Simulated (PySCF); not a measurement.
AlClO: single-point calculation

System: AlClO, multiplicity 3, SMILES [O]=[Al][Cl].
Method: MP2/STO-3G, UHF (PySCF 2.14.0).

The geometry is that of the parent species in another charge or spin state. The geometry comes from this level: GFN2-xTB.

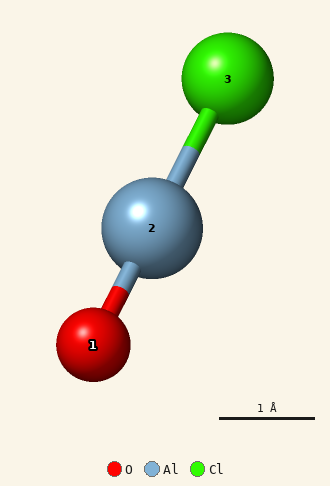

*The structure as given in the input (ball-and-stick view, seen at an oblique angle; atoms are numbered from 1 in the order of the input). Sticks mark near contacts.*

Bond lengths as drawn: Al–Cl 2.01 Å and Al–O 1.57 Å.

The input (input.py):
```python
from pyscf import gto, mp

mol = gto.M(
    atom='start.xyz',
    spin=2,
    max_memory=1860,
    charge=0,
    verbose=4,
    basis='sto-3g',
)

myscf = mol.UHF()
myscf.conv_tol = 1e-10
myscf.kernel()
if not myscf.converged:
    myscf = myscf.newton().run(myscf.mo_coeff, myscf.mo_occ)

pt = mp.MP2(myscf, frozen=11).run()
e_tot = pt.e_tot
print('Final energy', e_tot)
```

File start.xyz:
```
3
AlClO
O      0.107470     1.694260     0.245960
Al     0.009340     0.147220     0.021380
Cl    -0.116820    -1.841490    -0.267330
```

Hardware: 1 thread of Arm Neoverse V1, 24 GiB of memory available, shared host.

Command:
```bash
OMP_NUM_THREADS=1 python input.py
```

Log:
```
PySCF version 2.14.0

[INPUT] num. atoms = 3
[INPUT] num. electrons = 38
[INPUT] charge = 0
[INPUT] spin (= nelec alpha-beta = 2S) = 2
[INPUT] symmetry False subgroup None
[INPUT] Mole.unit = angstrom
[INPUT] Symbol           X                Y                Z      unit          X                Y                Z       unit  Magmom
[INPUT]  1 O      0.107470000000   1.694260000000   0.245960000000 AA    0.203088866607   3.201687383806   0.464797037598 Bohr   0.0
[INPUT]  2 Al     0.009340000000   0.147220000000   0.021380000000 AA    0.017650042003   0.278205480058   0.040402344543 Bohr   0.0
[INPUT]  3 Cl    -0.116820000000  -1.841490000000  -0.267330000000 AA   -0.220757805872  -3.479911761125  -0.505180484880 Bohr   0.0

nuclear repulsion = 113.321164840881
number of shells = 13
number of NR pGTOs = 69
number of NR cGTOs = 23
basis = sto-3g
ecp = {}

******** <class 'pyscf.scf.uhf.UHF'> ********
method = UHF
initial guess = minao
damping factor = 0
level_shift factor = 0
DIIS = <class 'pyscf.scf.diis.CDIIS'>
diis_start_cycle = 1
diis_space = 8
diis_damp = 0
SCF conv_tol = 1e-10
SCF conv_tol_grad = None
SCF max_cycles = 50
direct_scf = True
direct_scf_tol = 1e-13
number electrons alpha = 20  beta = 18
Set gradient conv threshold to 1e-05
init E= -767.001787959321
  alpha nocc = 20  HOMO = -0.0145772015116495  LUMO = 0.231004794562035

WARN: beta  nocc = 18  HOMO -0.477459762585204 >= LUMO -0.477459762584999

WARN: HOMO -0.0145772015116495 >= LUMO -0.477459762584999

cycle= 1 E= -767.328628118868  delta_E= -0.327  |g|= 0.208  |ddm|= 2.16
  alpha nocc = 20  HOMO = -0.098466794921328  LUMO = 0.356936221953738
  beta  nocc = 18  HOMO = -0.289195003448036  LUMO = 0.239745277548069
  HOMO = -0.0984667949213  LUMO = 0.239745277548  gap/eV = 9.20322
cycle= 2 E= -767.370108202336  delta_E= -0.0415  |g|= 0.0476  |ddm|= 0.439
  alpha nocc = 20  HOMO = -0.0892828408638634  LUMO = 0.378364304116342
  beta  nocc = 18  HOMO = -0.32604048352108  LUMO = 0.235369730142229
  HOMO = -0.0892828408639  LUMO = 0.235369730142  gap/eV = 8.83425
cycle= 3 E= -767.372246162086  delta_E= -0.00214  |g|= 0.0126  |ddm|= 0.0937
  alpha nocc = 20  HOMO = -0.0897794783717605  LUMO = 0.379940981189252
  beta  nocc = 18  HOMO = -0.328053045040229  LUMO = 0.244260033139348
  HOMO = -0.0897794783718  LUMO = 0.244260033139  gap/eV = 9.08968
cycle= 4 E= -767.372489152295  delta_E= -0.000243  |g|= 0.00417  |ddm|= 0.0317
  alpha nocc = 20  HOMO = -0.0904988682007239  LUMO = 0.378932826528953
  beta  nocc = 18  HOMO = -0.3275968575938  LUMO = 0.243240873945073
  HOMO = -0.0904988682007  LUMO = 0.243240873945  gap/eV = 9.08152
cycle= 5 E= -767.372529477248  delta_E= -4.03e-05  |g|= 0.00133  |ddm|= 0.0162
  alpha nocc = 20  HOMO = -0.0904180297710678  LUMO = 0.378799994727798
  beta  nocc = 18  HOMO = -0.327696966837759  LUMO = 0.243093999345413
  HOMO = -0.0904180297711  LUMO = 0.243093999345  gap/eV = 9.07532
cycle= 6 E= -767.372535061952  delta_E= -5.58e-06  |g|= 0.000391  |ddm|= 0.0075
  alpha nocc = 20  HOMO = -0.0903916367129731  LUMO = 0.378745136942511
  beta  nocc = 18  HOMO = -0.327706157165589  LUMO = 0.24303379401825
  HOMO = -0.090391636713  LUMO = 0.243033794018  gap/eV = 9.07297
cycle= 7 E= -767.372535568313  delta_E= -5.06e-07  |g|= 8.59e-05  |ddm|= 0.0024
  alpha nocc = 20  HOMO = -0.0904053789619378  LUMO = 0.378708776694367
  beta  nocc = 18  HOMO = -0.327685089781034  LUMO = 0.24298316383816
  HOMO = -0.0904053789619  LUMO = 0.242983163838  gap/eV = 9.07196
cycle= 8 E= -767.372535586349  delta_E= -1.8e-08  |g|= 2.05e-05  |ddm|= 0.000419
  alpha nocc = 20  HOMO = -0.0904059265391925  LUMO = 0.378710832959923
  beta  nocc = 18  HOMO = -0.327686174620737  LUMO = 0.242986322723658
  HOMO = -0.0904059265392  LUMO = 0.242986322724  gap/eV = 9.07207
cycle= 9 E= -767.372535587227  delta_E= -8.78e-10  |g|= 5.33e-06  |ddm|= 7.92e-05
  alpha nocc = 20  HOMO = -0.0904062917933861  LUMO = 0.378711287034213
  beta  nocc = 18  HOMO = -0.327687405512576  LUMO = 0.242985666255631
  HOMO = -0.0904062917934  LUMO = 0.242985666256  gap/eV = 9.07206
cycle= 10 E= -767.372535587298  delta_E= -7.16e-11  |g|= 1.43e-06  |ddm|= 2.27e-05
  alpha nocc = 20  HOMO = -0.0904063082810667  LUMO = 0.378711324235243
  beta  nocc = 18  HOMO = -0.327687539591831  LUMO = 0.242985687611417
  HOMO = -0.0904063082811  LUMO = 0.242985687611  gap/eV = 9.07206
```

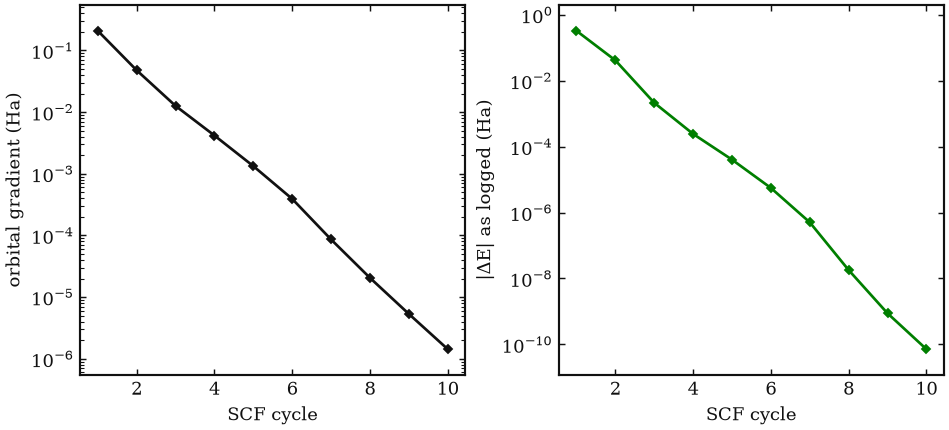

*Convergence of the self-consistent field: orbital gradient and size of the energy change against the SCF cycle.*

The residual falls at every step.

```
Extra cycle  E= -767.372535587303  delta_E= -4.55e-12  |g|= 8.1e-07  |ddm|= 3.96e-06
converged SCF energy = -767.372535587303  <S^2> = 2.008339  2S+1 = 3.0055542

******** <class 'pyscf.mp.ump2.UMP2'> ********
nocc = (np.int64(9), np.int64(7)), nmo = (12, 12)
frozen orbitals 11
E(UMP2) = -767.408281723395  E_corr = -0.0357461360915745
E(SCS-UMP2) = -767.408849993178  E_corr = -0.0363144058754751
E_corr(same-spin) = -0.00759341242432421
E_corr(oppo-spin) = -0.0281527236672503
Final energy -767.4082817233946
```

Key numbers:

- outcome: converged
- total energy: −767.408282 hartree
- SCF energy: −767.372536 hartree
- correlation energy: −0.035746 hartree
- basis functions: 23
- ⟨S²⟩: 2.008
- wall time: 0.83 s
- peak memory: 0.12 GiB

Also noted for this run: the logged alpha LUMO, the gap or both are in doubt.
